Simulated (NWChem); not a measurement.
**Energy and gradient calculation of SeO$_{2}$F$_{2}$**

The run: energy and gradient calculation of SeO$_{2}$F$_{2}$. Method and program: HF/def2-SVP, RHF (NWChem 7.3.0).

The geometry comes from this level: GFN2-xTB.

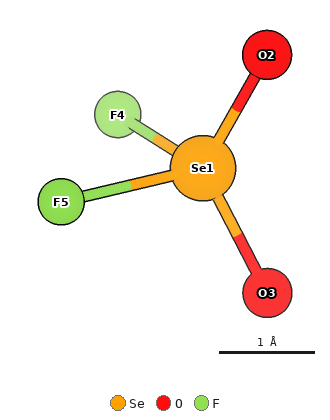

Figure 1. The structure (ball-and-stick view, seen at a tilt; atoms are numbered from 1 in the order of the input).

**Input file**
```
start run
memory total 2200 mb

geometry noautosym nocenter noautoz
   Se    0.174960   -0.000880    0.121890
   O    -0.026260   -0.018290    1.626600
   O     1.517790    0.012250   -0.587010
   F    -0.837620    1.273230   -0.566330
   F    -0.828860   -1.266310   -0.595150
end

basis spherical bse
   * library def2-SVP
end

scf
   nopen 0
   rhf
   thresh 1e-08
   maxiter 80
   print low
end

task scf gradient
```

Launch command:
```bash
nwchem run.nw > run.out
```

**The program's output**
```
Northwest Computational Chemistry Package (NWChem) 7.3.0
             --------------------------------------------------------

           Job information
           ---------------

    nwchem branch   = 7.3.0
    use scalapack   = T
    input           = run.nw
    prefix          = run.
    data base       = ./run.db
    status          = startup
    nproc           =        1

           Memory information
           ------------------

    heap     =     72089598 doubles =      550.0 Mbytes
    stack    =     72089595 doubles =      550.0 Mbytes
    global   =    144179200 doubles =     1100.0 Mbytes (distinct from heap & stack)
    total    =    288358393 doubles =     2200.0 Mbytes
    verify   = yes
    hardfail = no

           Directory information
           ---------------------

  0 permanent = .
  0 scratch   = .

                                NWChem Input Module
                                -------------------

 Scaling coordinates for geometry "geometry" by  1.889725989
 (inverse scale =  0.529177249)

                             Geometry "geometry" -> ""
                             -------------------------

 Output coordinates in angstroms (scale by  1.889725989 to convert to a.u.)

  No.       Tag          Charge          X              Y              Z
 ---- ---------------- ---------- -------------- -------------- --------------
    1 Se                  34.0000     0.17496000    -0.00088000     0.12189000
    2 O                    8.0000    -0.02626000    -0.01829000     1.62660000
    3 O                    8.0000     1.51779000     0.01225000    -0.58701000
    4 F                    9.0000    -0.83762000     1.27323000    -0.56633000
    5 F                    9.0000    -0.82886000    -1.26631000    -0.59515000

      Atomic Mass
      -----------

      Se                78.918300
      O                 15.994910
      F                 18.998400

 Effective nuclear repulsion energy (a.u.)     459.3289681531

            Nuclear Dipole moment (a.u.)
            ----------------------------
        X                 Y               Z
 ---------------- ---------------- ----------------
     5.4472485456    -0.0301600268     3.7939272782

            XYZ format geometry
            -------------------
     5
 geometry
 Se                    0.17496000    -0.00088000     0.12189000
 O                    -0.02626000    -0.01829000     1.62660000
 O                     1.51779000     0.01225000    -0.58701000
 F                    -0.83762000     1.27323000    -0.56633000
 F                    -0.82886000    -1.26631000    -0.59515000

 ==============================================================================
                                internuclear distances
 ------------------------------------------------------------------------------
       center one      |      center two      | atomic units |  angstroms
 ------------------------------------------------------------------------------
    2 O                |   1 Se               |     2.86899  |     1.51820
    3 O                |   1 Se               |     2.86959  |     1.51852
    4 F                |   1 Se               |     3.33916  |     1.76701
    5 F                |   1 Se               |     3.33959  |     1.76723
 ------------------------------------------------------------------------------
                         number of included internuclear distances:          4
 ==============================================================================

 ==============================================================================
                                 internuclear angles
 ------------------------------------------------------------------------------
        center 1       |       center 2       |       center 3       |  degrees
 ------------------------------------------------------------------------------
    2 O                |   1 Se               |   3 O                |   125.45
    2 O                |   1 Se               |   4 F                |   108.56
    2 O                |   1 Se               |   5 F                |   108.58
    3 O                |   1 Se               |   4 F                |   108.58
    3 O                |   1 Se               |   5 F                |   108.61
    4 F                |   1 Se               |   5 F                |    91.88
 ------------------------------------------------------------------------------
                            number of included internuclear angles:          6
 ==============================================================================

 Summary of "ao basis" -> "" (spherical)
 ------------------------------------------------------------------------------
       Tag                 Description            Shells   Functions and Types
 ---------------- ------------------------------  ------  ---------------------
 *                          def2-SVP                  on all atoms

                      Basis "ao basis" -> "ao basis" (spherical)
                      -----
  [basis functions not shown]

 Summary of "ao basis" -> "ao basis" (spherical)
 ------------------------------------------------------------------------------
       Tag                 Description            Shells   Functions and Types
 ---------------- ------------------------------  ------  ---------------------
 Se                         def2-SVP                12       32   5s4p3d
 O                          def2-SVP                 6       14   3s2p1d
 F                          def2-SVP                 6       14   3s2p1d

                                 NWChem SCF Module
                                 -----------------

  ao basis        = "ao basis"
  functions       =    88
  atoms           =     5
  closed shells   =    34
  open shells     =     0
  charge          =   0.00
  wavefunction    = RHF
  input vectors   = atomic
  output vectors  = ./run.movecs
  use symmetry    = F
  symmetry adapt  = F

 Forming initial guess at       0.0s

 Starting SCF solution at       0.4s

       Final RHF  results
       ------------------

         Total SCF energy =  -2747.665155604624
      One-electron energy =  -4736.021479538380
      Two-electron energy =   1529.027355780660
 Nuclear repulsion energy =    459.328968153097

        Time for solution =     12.7s

                              NWChem Gradients Module
                              -----------------------

                         RHF ENERGY GRADIENTS

    atom               coordinates                        gradient
                 x          y          z           x          y          z
   1 Se      0.330626  -0.001663   0.230339    0.086513  -0.000398   0.060690
   2 O      -0.049624  -0.034563   3.073828    0.008774   0.000426  -0.031979
   3 O       2.868207   0.023149  -1.109288   -0.026548  -0.000274   0.019115
   4 F      -1.582872   2.406056  -1.070209   -0.034476   0.042271  -0.023411
   5 F      -1.566318  -2.392979  -1.124670   -0.034263  -0.042025  -0.024416

 Task  times  cpu:       16.1s     wall:       16.1s
 Total times  cpu:       16.1s     wall:       16.1s
```

**Summary**

```csv
quantity,value
outcome,converged
total energy,−2747.665156 hartree
basis functions,88
largest force,5.434 eV/Å
hardware,"1 thread of Intel Xeon (Granite Rapids), 16 GiB of memory available, shared host"
wall time,17 s
peak memory,0.097 GiB
```
